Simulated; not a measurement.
Below: the Lowdin charge (valence less population) of generalised stacking fault on (110) of a LiCl-LiBr solid solution.

Computed with an electronic-structure code: Kohn-Sham DFT, PBEsol, PAW (set soft_2), plane waves. Run with cutoff 420 eV, 2×3×1 k-mesh, Gaussian occupations, smearing width 0.05 eV, threads 4, outputs asked (dos, eigenvalues, forces, populations, stress), repeats 1×1×1. The host structure and its lattice constant were typed by rule, without a check against the phase diagram.

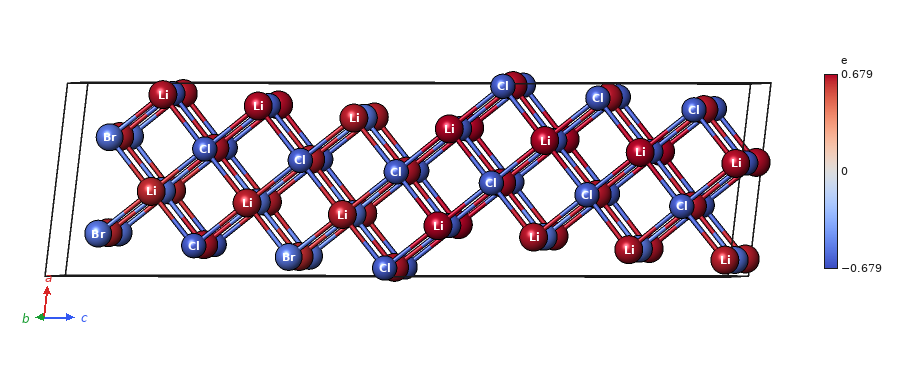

Atoms coloured by Lowdin charge (valence less population). Some periodic images of atoms are drawn too.

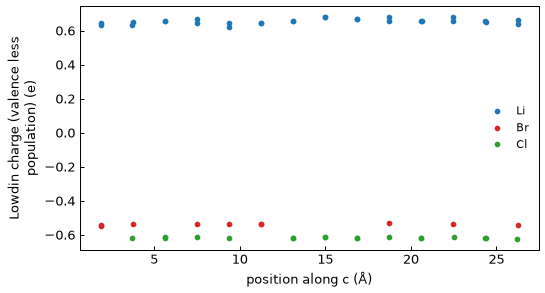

Lowdin charge (valence less population) along the cell.

Describe the result.

Electrons move towards the most electronegative element, Cl, which turns negative. Of the Lowdin charge (valence less population) by atom, the largest in size is 0.679 e, on Li9; means by element: Li 0.655, Br -0.537, Cl -0.616.

These charges lack the spilled electrons, 0.033 e an atom on average. Lowdin charge (valence less population) by element, in e:

```
element  atoms    mean  spread (r.m.s.)   least  largest
     Li     28   0.655            0.014   0.622    0.679
     Br     10  -0.537            0.004  -0.545   -0.533
     Cl     18  -0.616            0.002  -0.623   -0.613
```

The atoms farthest from the mean of their element:

```
atom        x, y, z (Å)  Lowdin charge (valence less population) (e)
Li33   1.85, 2.62, 9.29                                        0.622
Li17   3.71, 0.01, 3.70                                        0.630
 Li9  7.46, 0.00, 14.88                                        0.679
Li13  7.44, 5.27, 22.33                                        0.678
Li11  7.46, 0.00, 18.61                                        0.678
Li23  3.73, 0.00, 14.88                                        0.678
Li29   1.88, 2.66, 1.85                                        0.635
Li15  3.74, 0.02, 26.07                                        0.641
```

Measured cost of this study's runs, whether or not they are used above (PBEsol, Li14Br5Cl9, 56 atoms, k-mesh 2×3×1, cutoff 420 eV), all on 4 threads of Arm Neoverse V1, shared host:

| run | runs | wall time |
| --- | --- | --- |
| SCF and DOS | 2 | 56 to 59 s each |
| relaxation of atoms | 1 | 2.4 min |

[Logs are printed without paths, hosts, clocks, repeated set-up lines and the standing remarks that a program may print on its own settings, such as how far it seeks lower states.]

[Hosts, paths, dates, database ids (printed as entryN), source tags and the programs' standing remarks are cut or masked in the printed files.]
